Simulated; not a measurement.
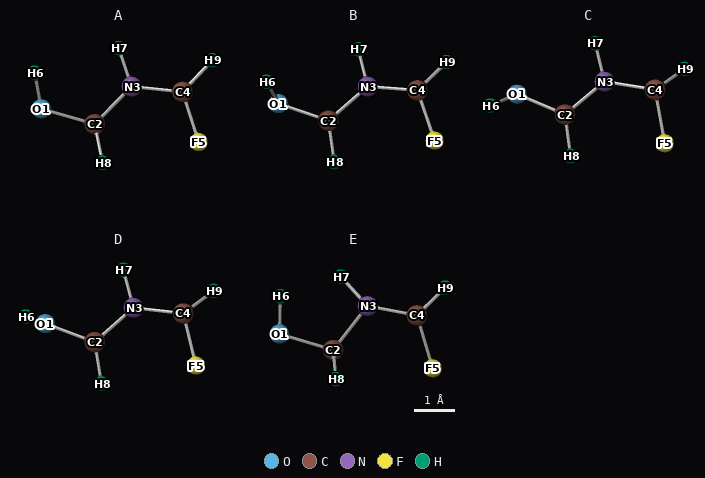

5 geometries from one relaxation of C$_{2}$H$_{4}$FNO, in shuffled order. Style: ball-and-stick. Shown face on.

The run was meant to prepare an end point of a later path (hydrogen shift) calculation, from a guessed geometry; whether the relaxed structure still is that end point isn't judged here.

These are results of RKS BHLYP-D4/6-31G* in the program, not measurements. Set-up: no spin polarisation; force threshold 0.02 eV/Å; at most 50 steps.

Q: Put them in the order of the run, from the start to the converged end.

A: E, A, B, D, C. They are steps 0, 2, 4, 7, 18, at +48.4 kcal/mol, +13.9 kcal/mol, +7.79 kcal/mol, +1.03 kcal/mol relative to the last. After 15 accepted moves (18 points after the start) the energy has fallen by 48.4 kcal/mol. The largest force component goes from 5 to 0.011 eV/Å. The line search rejected the trial steps at points 9, 12, 14 of the run, counted from 0. H6 moves most after the best rigid fit: 1.09 Å. By element the largest moves are H 1.09 Å, F 0.53 Å, O 0.45 Å, C 0.33 Å, N 0.07 Å. Among the contacts that change: C2–N3 1.436 → 1.298 Å, N3–C4 1.276 → 1.368 Å, C4–H9 1.019 → 1.083 Å, O1–C2 1.410 → 1.357 Å. Among the angles between lasting bonds that change: C4–N3–H7 142.6° → 114.6°, C2–N3–H7 95.8° → 114.5°, O1–C2–H8 105.8° → 121.6°.

Run time: the BHLYP-D4/6-31G* relaxation behind this (9 atoms in its input) took 50 s of wall time on 2 threads of Intel Xeon Platinum 8488C (Sapphire Rapids), with a peak memory of 0.19 GiB. The command was `dft run input.yaml --threads 2 --pin off --max-ram 3072MiB --backend cpu --events-out ev --progress --plain --runs-dir out`. The host was shared, and the program was a development build.
